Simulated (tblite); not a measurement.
```xyz
20
charge 0, multiplicity 1
C    -2.1164   -1.3000   -0.5422
B    -1.3070    0.0369   -0.2327
C    -2.2115    1.3290   -0.0446
N     0.1293    0.0312   -0.1165
B     0.8733   -1.1997   -0.2629
N     2.2816   -1.1922   -0.1409
B     3.0402   -0.0273    0.1234
N     2.2946    1.1671    0.2606
B     0.8858    1.2318    0.1494
H    -1.9530   -2.0556    0.2234
H    -3.1889   -1.1294   -0.6043
H    -1.8054   -1.7453   -1.4850
H    -2.9772    1.3760   -0.8172
H    -2.7490    1.2458    0.9005
H    -1.6939    2.2809   -0.0367
H     0.3468   -2.2228   -0.4791
H     2.7667   -2.0698   -0.2505
H     4.2098   -0.0503    0.2214
H     2.7916    2.0251    0.4445
H     0.3776    2.2793    0.2768
```

Describe the molecule in this file.

Formula C2H11B4N3. As SMILES it reads `CB(C)N1BNBNB1`. Independent rings (smallest set): 1 of 6 members. Among its groups: B–H bond. Coordination: 2 C tetrahedral; 4 B trigonal planar; 3 N trigonal planar.

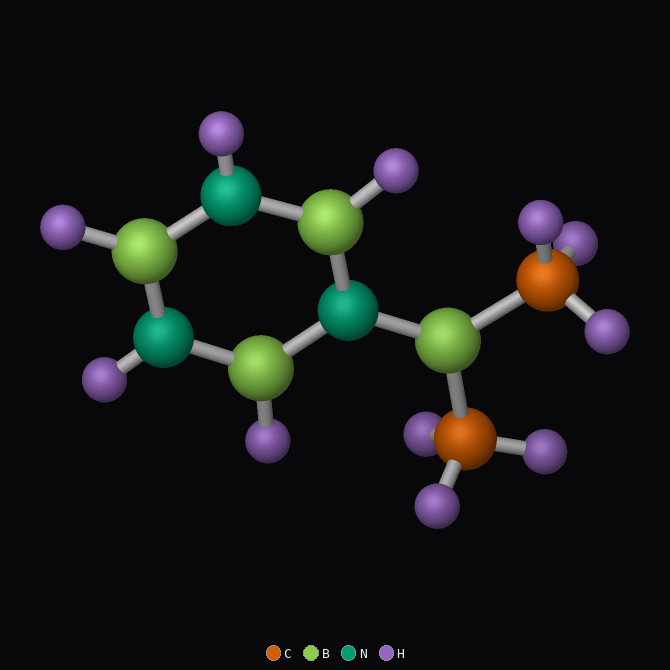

The picture comes from a calculation with tblite.

Cost: the GFN2-xTB harmonic vibrations run behind this (20 atoms in its input) took 2.4 s of wall time on one thread of Intel Xeon at 2.5 GHz, with a peak memory of 0.18 GiB. The host was shared with other jobs.
